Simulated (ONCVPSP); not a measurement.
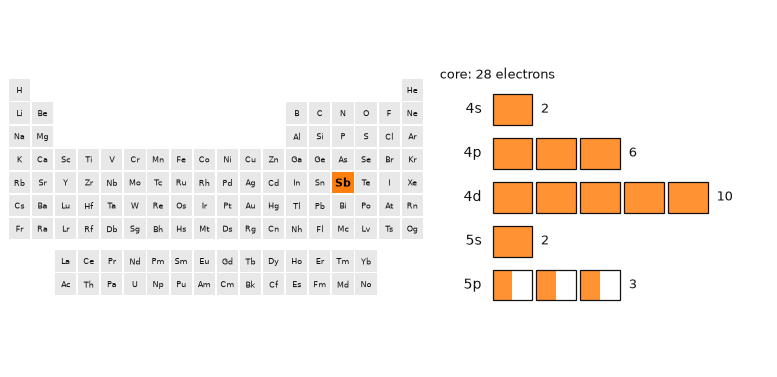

Left, the place of antimony in the periodic table; right, the valence shells of the reference configuration: a box for each of the 2l + 1 orbitals, shaded by the share of the shell that is filled, with the electron count at the right.

Pseudopotential generation: Sb (part 1 of 2)

System: antimony (Sb, Z = 51), core [Ar] 3d10, reference valence 4s2 4p6 4d10 5s2 5p3, valence charge 23.
Method: ONCV potential, PBE, fully relativistic, made with ONCVPSP 4.0.1.

## Input
```
# ATOM AND REFERENCE CONFIGURATION
# atsym  z   nc   nv     iexc    psfile
  Sb 51.00    6    5        4      upf
#
#   n    l    f
    1    0    2.00
    2    0    2.00
    2    1    6.00
    3    0    2.00
    3    1    6.00
    3    2   10.00
    4    0    2.00
    4    1    6.00
    4    2   10.00
    5    0    2.00
    5    1    3.00
#
# PSEUDOPOTENTIAL AND OPTIMIZATION
# lmax
    2
#
#   l,   rc,      ep,       ncon, nbas, qcut
    0    1.05    0.00    5   10    9.50
    1    1.15    0.00    4    8   14.30
    2    0.90    0.00    4    7    9.60
#
# LOCAL POTENTIAL
# lloc, lpopt,  rc(5),   dvloc0
    4    5    0.60    2.00
#
# VANDERBILT-KLEINMAN-BYLANDER PROJECTORs
# l, nproj, debl
    0    2    3.20
    1    2    2.30
    2    1    1.20
#
# MODEL CORE CHARGE
# icmod, fcfact, rcfact
    3    4.00    1.55
#
# LOG DERIVATIVE ANALYSIS
# epsh1, epsh2, depsh
   -7.00    5.00    0.04
#
# OUTPUT GRID
# rlmax, drl
    6.00    0.01
#
# TEST CONFIGURATIONS
# ncnf
    4
# nvcnf
#   n    l    f
    5
    4    0    2.00
    4    1    6.00
    4    2   10.00
    5    0    2.00
    5    1    2.00
#
    5
    4    0    2.00
    4    1    6.00
    4    2   10.00
    5    0    2.00
    5    1    1.00
#
    5
    4    0    2.00
    4    1    6.00
    4    2   10.00
    5    0    2.00
    5    1    0.00
#
    5
    4    0    2.00
    4    1    6.00
    4    2   10.00
    5    0    0.00
    5    1    5.00
#
```

Hardware: 1 CPU thread, shared host.

Run as:
```bash
oncvpspr.x < Sb.dat > Sb.out
```

## Output (extracts)
```
ONCVPSP  (Optimized Norm-Conservinng Vanderbilt PSeudopotential)
relativistic version 4.0.1

#   n    l    f        energy (Ha)
    1    0    2.00    -1.1129561D+03
    2    0    2.00    -1.6930542D+02
    2    1    6.00    -1.4913181D+02    -1.5838591D+02
    3    0    2.00    -3.3194254D+01
    3    1    6.00    -2.7024701D+01    -2.8732282D+01
    3    2   10.00    -1.8794178D+01    -1.9149027D+01
    4    0    2.00    -5.4648210D+00
    4    1    6.00    -3.6407571D+00    -3.9563231D+00
    4    2   10.00    -1.2119102D+00    -1.2575927D+00
    5    0    2.00    -4.7108280D-01
    5    1    3.00    -1.7049541D-01    -1.9282874D-01

Reference configufation results
  iterations    26
  all-electron total energy (Ha)   -6.48349700D+03

Begin loop to  construct optimized pseudo wave functions
and semi-local pseudopoentials for all angular momenta

Calculating optimized projector #   1

 for l=   0

    Fraction of norm inside rc  0.845355
    Optimizing pswf for qcut=   9.52 a_B^-1,  ecut=  45.31 Ha
    Residual kinetic energy error=  1.29D-03 Ha

    Energy error per electron        Cutoff
         Ha          eV             Ha
         0.01000     0.27211       37.22
         0.00100     0.02721       48.53
         0.00010     0.00272      239.16
         0.00001     0.00027      279.86

Calculating optimized projector #   2

 for l=   0

    Fraction of norm inside rc  0.050290
    Optimizing pswf for qcut=   9.52 a_B^-1,  ecut=  45.31 Ha
    Residual kinetic energy error=  4.06D-04 Ha

    Energy error per electron        Cutoff
         Ha          eV             Ha
         0.01000     0.27211       32.12
         0.00100     0.02721       41.95
         0.00010     0.00272       69.20
         0.00001     0.00027      171.27

Calculating optimized projector #   1

 for l=   1

    Fraction of norm inside rc  0.840524
    Optimizing pswf for qcut=  14.29 a_B^-1,  ecut= 102.05 Ha
    Residual kinetic energy error=  4.97D-08 Ha

    Energy error per electron        Cutoff
         Ha          eV             Ha
         0.01000     0.27211       46.77
         0.00100     0.02721       61.36
         0.00010     0.00272       72.83
         0.00001     0.00027       82.02

Calculating optimized projector #   2

 for l=   1

    Fraction of norm inside rc  0.031613
    Optimizing pswf for qcut=  14.29 a_B^-1,  ecut= 102.05 Ha
    Residual kinetic energy error=  4.42D-09 Ha

    Energy error per electron        Cutoff
         Ha          eV             Ha
         0.01000     0.27211       17.21
         0.00100     0.02721       49.69
         0.00010     0.00272       64.64
         0.00001     0.00027       76.37

Calculating optimized projector #   1

 for l=   1

    Fraction of norm inside rc  0.865344
    Optimizing pswf for qcut=  14.29 a_B^-1,  ecut= 102.05 Ha
    Residual kinetic energy error=  5.23D-08 Ha

    Energy error per electron        Cutoff
         Ha          eV             Ha
         0.01000     0.27211       46.17
         0.00100     0.02721       61.28
         0.00010     0.00272       72.93
         0.00001     0.00027       82.20

Calculating optimized projector #   2

 for l=   1

    Fraction of norm inside rc  0.033604
    Optimizing pswf for qcut=  14.29 a_B^-1,  ecut= 102.05 Ha
    Residual kinetic energy error=  7.45D-09 Ha

    Energy error per electron        Cutoff
         Ha          eV             Ha
         0.01000     0.27211       17.58
         0.00100     0.02721       50.40
         0.00010     0.00272       65.74
         0.00001     0.00027       77.63

Calculating optimized projector #   1

 for l=   2

    Fraction of norm inside rc  0.419372
    Optimizing pswf for qcut=   9.59 a_B^-1,  ecut=  46.01 Ha
    Residual kinetic energy error=  2.33D-03 Ha

    Energy error per electron        Cutoff
         Ha          eV             Ha
         0.01000     0.27211       38.84
         0.00100     0.02721       51.51
         0.00010     0.00272      180.95
         0.00001     0.00027      219.19

Calculating optimized projector #   1

 for l=   2

    Fraction of norm inside rc  0.431602
    Optimizing pswf for qcut=   9.59 a_B^-1,  ecut=  46.01 Ha
    Residual kinetic energy error=  2.73D-03 Ha

    Energy error per electron        Cutoff
         Ha          eV             Ha
         0.01000     0.27211       39.57
         0.00100     0.02721       52.98
         0.00010     0.00272      182.26
         0.00001     0.00027      219.57

Construct Vanderbilt / Kleinmman-Bylander projectors

B matrix Hermiticity error, ll=  0  kap= -1
   1   2    1.0856D-03

  Orthonormal projector coefficients  3.6485E+01  4.4291E+00

B matrix Hermiticity error, ll=  1  kap= -2
   1   2    4.9643D-04

  Orthonormal projector coefficients  2.6520E+01  3.0843E+00

B matrix Hermiticity error, ll=  1  kap=  1
   1   2    5.7674D-04

  Orthonormal projector coefficients  2.6453E+01  3.2804E+00

 Orthonormal scalar projector coefficients, l =  1
  2.6483E+01  3.1602E+00  3.6880E-03  1.5017E-04

 Orthonormal spin-orbit projector coefficients, l =  1
 -9.0129E-01  7.6713E-01  5.3075E-02 -5.0523E-03

 Orthonormal scalar projector coefficients, l =  2
  9.3788E+00  7.1049E-04

 Orthonormal spin-orbit projector coefficients, l =  2
 -6.8830E-02  6.4541E-02

Model core correction analysis
  based on d2Exc/dn_idn_j

d2excae - all-electron derivatives

   -2.722281D-02   -2.475938D-02   -1.885576D-02   -2.176746D-03
   -1.157247D-03
   -2.475943D-02   -2.332987D-02   -1.880545D-02   -2.509153D-03
   -1.217806D-03
   -1.885583D-02   -1.880549D-02   -1.767778D-02   -5.016344D-03
   -2.358037D-03
   -2.176736D-03   -2.509115D-03   -5.016211D-03   -1.956233D-02
   -1.556513D-02
   -1.157252D-03   -1.217801D-03   -2.357993D-03   -1.556500D-02
   -1.673020D-02

d2excps - pseudofunction derivatives with no core correction

   -3.971108D-02   -3.615508D-02   -2.758695D-02   -3.253512D-03
   -1.735416D-03
   -3.615526D-02   -3.379036D-02   -2.726432D-02   -3.616388D-03
   -1.749039D-03
   -2.758721D-02   -2.726443D-02   -2.508074D-02   -6.704843D-03
   -3.098655D-03
   -3.253487D-03   -3.616270D-03   -6.704508D-03   -2.520775D-02
   -2.013362D-02
   -1.735437D-03   -1.749020D-03   -3.098508D-03   -2.013293D-02
   -2.190960D-02

rms 2nd derivative error    6.288792E-03

rmatch, rhocmatch    0.5245   46.7156

Teter function model core charge with specified parameters

d2excps - pseudofunction derivatives with core correction

   -3.162639D-02   -2.964891D-02   -2.365390D-02   -2.374838D-03
   -1.270255D-03
   -2.964895D-02   -2.855377D-02   -2.407942D-02   -2.918463D-03
   -1.376412D-03
   -2.365397D-02   -2.407945D-02   -2.311879D-02   -6.289125D-03
   -2.873124D-03
   -2.374760D-03   -2.918318D-03   -6.288786D-03   -2.510544D-02
   -2.008175D-02
   -1.270248D-03   -1.376378D-03   -2.872975D-03   -2.008106D-02
   -2.188258D-02

rms 2nd derivative error    3.622711E-03

Pseudoatom total energy -240.460967

Diagnostic tests using Vanderbilt-Kleinman-Bylander pseudopotentials
  relativistic with J = L +/- 1/2 projectors

   l  kap   rcore       rmatch      e in        delta e    norm test   slope test

   0  -1   1.0560597   1.0881240  -5.4648210  -0.0000953   1.0002091   1.0002153
   0  -1   1.0560597   1.0881240  -0.4710828   0.0000395   1.0001789   1.0001151

   1  -2   1.1552027   1.1902772  -3.6407571  -0.0000299   1.0002419   1.0002793
   1   1   1.1552027   1.1902772  -3.9563231  -0.0000033   1.0002640   1.0002688
   1  -2   1.1552027   1.1902772  -0.1704954   0.0000110   1.0001174   1.0000994
   1   1   1.1552027   1.1902772  -0.1928287   0.0000296   1.0001708   1.0001555

   2  -3   0.9039429   0.9313885  -1.2119102  -0.0000599   1.0000058   1.0002374
   2   2   0.9039429   0.9313885  -1.2575927   0.0002060   1.0000295   0.9998328

Diagnostic tests using Vanderbilt-Kleinman-Bylander pseudopotentials
  relativistic with scalar and spin-orbit non-local projectors

   l  kap   rcore       rmatch      e in        delta e    norm test   slope test

   0  -1   1.0560597   1.0881240  -5.4648210  -0.0000953   1.0002091   1.0002153
   0  -1   1.0560597   1.0881240  -0.4710828   0.0000395   1.0001789   1.0001151

   1  -2   1.1552027   1.1902772  -3.6407571  -0.0007449   1.0002722   1.0001250
   1   1   1.1552027   1.1902772  -3.9563231  -0.0007038   1.0002864   1.0001333
   1  -2   1.1552027   1.1902772  -0.1704954  -0.0000025   0.9998941   1.0000681
   1   1   1.1552027   1.1902772  -0.1928287   0.0000199   1.0000559   1.0001387

   2  -3   0.9039429   0.9313885  -1.2119102  -0.0001620   0.9999961   0.9999522
   2   2   0.9039429   0.9313885  -1.2575927   0.0001008   1.0000206   0.9995777

Ghost test for J = L + 1/2

 Testing for bound ghosts
   n   l    E NL Schr. Eq   E Basis Diag.   E Cutoff

   1   0       -5.464916       -5.464905    402.05
       0                       -2.933923    402.05  WARNING - GHOST(-)
   2   0       -0.471043       -0.259851    402.05

   2   1       -3.640787       -3.640764    227.63
   3   1       -0.170484        0.106908    227.63

   3   2       -1.211970       -1.194302    224.16

 Testing for highly-localized positive-energy ghosts
       l    <radius>/rc     E Basis Diag.   E Cutoff

       1        0.907126       18.420169    227.63  WARNING - GHOST(+)

Ghost test for J = L - 1/2

 Testing for bound ghosts
   n   l    E NL Schr. Eq   E Basis Diag.   E Cutoff

   1   0       -5.464916       -5.464905    402.05
       0                       -2.933923    402.05  WARNING - GHOST(-)
   2   0       -0.471043       -0.259851    402.05

   2   1       -3.956326       -3.956312    227.63
   3   1       -0.192799        0.053104    227.63

   3   2       -1.257387       -1.241259    224.16

 Testing for highly-localized positive-energy ghosts
       l    <radius>/rc     E Basis Diag.   E Cutoff

Test configuration 0

   n   l kap    f        eae           eps        diff
   1   0  -1  2.0000-1112.95609502
   2   0  -1  2.0000 -169.30541960
   2   1  -2  4.0000 -149.13180808
   2   1   1  2.0000 -158.38590955
   3   0  -1  2.0000  -33.19425364
   3   1  -2  4.0000  -27.02470061
   3   1   1  2.0000  -28.73228212
   3   2  -3  6.0000  -18.79417773
   3   2   2  4.0000  -19.14902710
   4   0  -1  2.0000   -5.46482103   -5.46491634   -9.53E-05
   4   1  -2  4.0000   -3.64075714   -3.64078706   -2.99E-05
   4   1   1  2.0000   -3.95632312   -3.95632640   -3.28E-06
   4   2  -3  6.0000   -1.21191023   -1.21197010   -5.99E-05
   4   2   2  4.0000   -1.25759267   -1.25738663    2.06E-04
   5   0  -1  2.0000   -0.47108280   -0.47104325    3.95E-05
   5   1  -2  2.0000   -0.17049541   -0.17048444    1.10E-05
   5   1   1  1.0000   -0.19282874   -0.19279911    2.96E-05

    Total energies and differences
      AE_ref= -6.48349700E+03  AE_tst= -6.48349700E+03  dif=  0.00E+00
      PS_ref= -2.40460967E+02  PS_tst= -2.40460967E+02  dif=  1.99E-13
      PSP excitation error= -1.99E-13

Test configuration 1

   n   l kap    f        eae           eps        diff
   1   0  -1  2.0000-1113.27269565
   2   0  -1  2.0000 -169.62049630
   2   1  -2  4.0000 -149.44704571
   2   1   1  2.0000 -158.70121245
   3   0  -1  2.0000  -33.50874947
   3   1  -2  4.0000  -27.33920117
   3   1   1  2.0000  -29.04681018
   3   2  -3  6.0000  -19.10866155
   3   2   2  4.0000  -19.46351889
   4   0  -1  2.0000   -5.77829489   -5.77838857   -9.37E-05
   4   1  -2  4.0000   -3.95413078   -3.95414209   -1.13E-05
   4   1   1  2.0000   -4.26974342   -4.26973631    7.10E-06
   4   2  -3  6.0000   -1.52433309   -1.52436747   -3.44E-05
   4   2   2  4.0000   -1.57010612   -1.56987480    2.31E-04
   5   0  -1  2.0000   -0.75802866   -0.75797743    5.12E-05
   5   1  -2  1.3333   -0.43227021   -0.43224951    2.07E-05
   5   1   1  0.6667   -0.45936850   -0.45932583    4.27E-05

    Total energies and differences
      AE_ref= -6.48349700E+03  AE_tst= -6.48319074E+03  dif=  3.06E-01
      PS_ref= -2.40460967E+02  PS_tst= -2.40154735E+02  dif=  3.06E-01
      PSP excitation error=  2.24E-05

Test configuration 2

   n   l kap    f        eae           eps        diff
   1   0  -1  2.0000-1113.64382693
   2   0  -1  2.0000 -169.98851904
   2   1  -2  4.0000 -149.81537654
   2   1   1  2.0000 -159.06967273
   3   0  -1  2.0000  -33.87557676
   3   1  -2  4.0000  -27.70603361
   3   1   1  2.0000  -29.41370294
   3   2  -3  6.0000  -19.47547129
   3   2   2  4.0000  -19.83034583
   4   0  -1  2.0000   -6.14282163   -6.14292801   -1.06E-04
   4   1  -2  4.0000   -4.31834030   -4.31832439    1.59E-05
   4   1   1  2.0000   -4.63408945   -4.63407513    1.43E-05
   4   2  -3  6.0000   -1.88641549   -1.88640647    9.02E-06
   4   2   2  4.0000   -1.93237433   -1.93210033    2.74E-04
   5   0  -1  2.0000   -1.08064691   -1.08058704    5.99E-05
   5   1  -2  0.6667   -0.72792645   -0.72789713    2.93E-05
   5   1   1  0.3333   -0.76009726   -0.76004332    5.39E-05

    Total energies and differences
      AE_ref= -6.48349700E+03  AE_tst= -6.48260316E+03  dif=  8.94E-01
      PS_ref= -2.40460967E+02  PS_tst= -2.39567182E+02  dif=  8.94E-01
      PSP excitation error=  5.55E-05

Test configuration 3
```

(Continued in part 2.) Outcome of the run: generated, with a ghost state.

Timing: the ONCVPSP run behind this took 5.6 s on one thread (processor not recorded).
